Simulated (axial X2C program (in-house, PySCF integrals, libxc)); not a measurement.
## TcB⁻: relativistic diatomic calculation

System: TcB⁻, single determinant with M_S = 1/2 and |Λ| = 0 (not the lowest found).
Method: PBE0, spin-free X2C-1e, Tc dyall-acv3z, B dyall-av3z (cores contracted) (axial X2C program (in-house, PySCF integrals, libxc)).

## Input
```
{"zs": [43, 5], "q": -1, "bas": ["dyall-acv3z", "dyall-av3z"], "levels": ["PBE0", "HF", "BLYP"], "cc": true, "r0": 2.13, "thr": -2.0, "nmax": 90, "npts": 10, "nst": 2, "ntry": 6}
```

The line is the task of a batch: nuclear charges, charge, bases, the levels to run, a first guess of the distance and further settings. This report covers PBE0 without spin-orbit coupling. The log is that of the reference distance 1.77 Å, started from orbitals converged before.

Launched within a batch (the task file carries these settings):
```bash
python <driver script> task.json out
```

## Output
```
spin-free X2C-1e  PBE0
basis functions 217  fitting functions 1039  grid points 5077
iter        total energy     max residual
   1      -4309.818476460     4.09e-05
   2      -4309.818476509     2.26e-05
   3      -4309.818476525     2.64e-05
   4      -4309.818476535     1.74e-05
   5      -4309.818476545     6.92e-06
converged
one-electron -6079.98550820  Coulomb 1839.43418854  exact exchange -32.83298830  xc functional -100.71275635  nuclear repulsion 64.27858777
```

## The points of the curve

```tsv
R (Å)	E (hartree)	dipole (D; origin at the first atom, positive when the second is positive)	highest filled (eV)	lowest empty (eV)
1.664	−4309.814802	−0.72	0.47	1.63
1.717	−4309.818370	−1.04	0.45	1.63
1.770	−4309.818477	−1.30	0.44	1.63
1.832	−4309.815361	−1.55	0.43	1.63
1.894	−4309.809788	−1.79	0.42	1.62
```

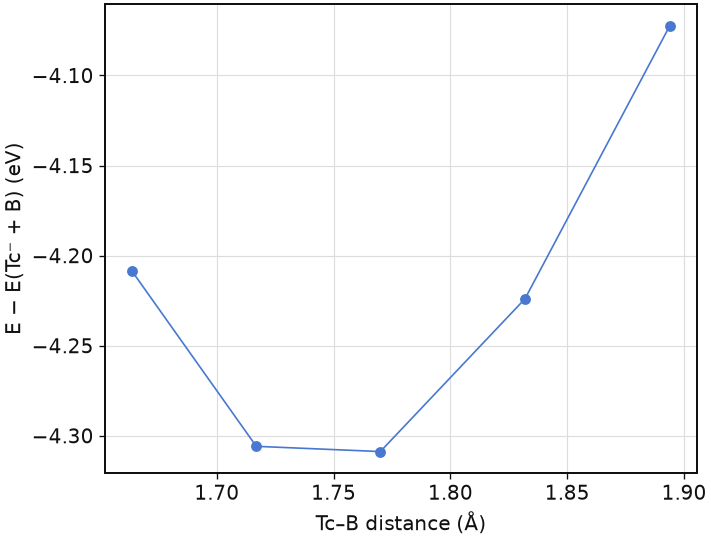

*Energy at 5 bond lengths, for one set of occupations held fixed; the line joins the points.*

A polynomial of degree 3 through 5 points gives rₑ = 1.745 Å, ωₑ = 886.9 cm⁻¹ and Bₑ = 0.5591 cm⁻¹. The minimum lies 4.32 eV below Tc⁻ + B, each computed as one determinant at the same level.

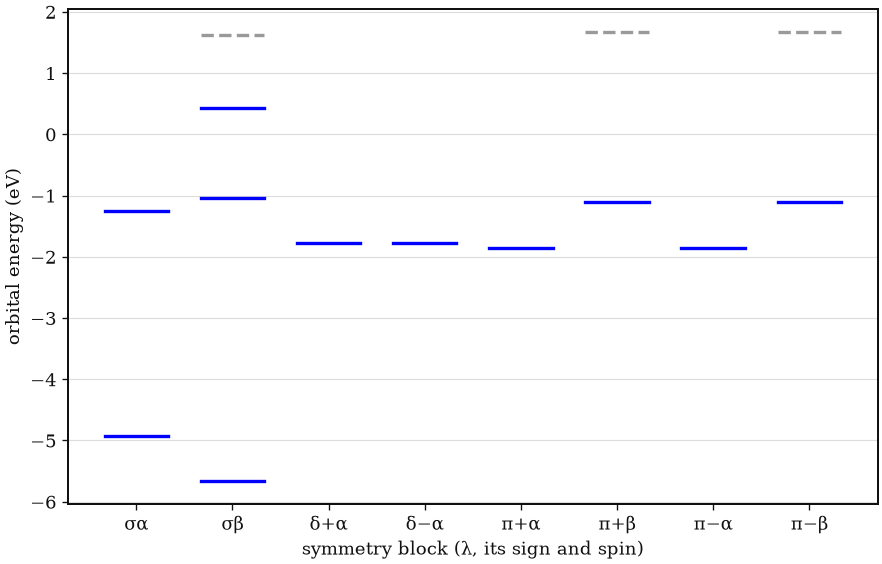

*Orbital energies near the frontier at 1.77 Å, filled (solid) and empty (dashed); a label such as π−α means λ = −1 and α spin.*

The highest filled orbital (σβ; 50 % Tc s, 20 % Tc p) lies at 0.44 eV, the lowest empty one (σβ; 89 % Tc p, 6 % Tc s) at 1.63 eV. A filled level above zero is held only by the finite basis .

## Results in brief

- outcome: converged; a filled level lies above zero
- bond length rₑ: 1.745 Å
- ωₑ: 886.9 cm⁻¹
- energy at the minimum: −4309.81880 hartree
- depth below the fragments: 4.32 eV
- largest ⟨S²⟩ along the curve: 2.20
- hardware: 1 thread of Arm Neoverse V1, 24 GiB of memory available, shared host
- wall time: 12 s
- peak memory: 0.75 GiB

## Remarks

The highest filled level (PBE0, up to 0.47 eV) lies above zero. That is common for anions, where the functional's self-interaction leaves the outer electrons unbound; only the finite basis holds them, so such levels depend on it. ⟨S²⟩ reaches 2.20 where a pure state of this multiplicity has 0.75, so the determinant is spin-contaminated. Limits: 5 of the 10 points asked for were kept.
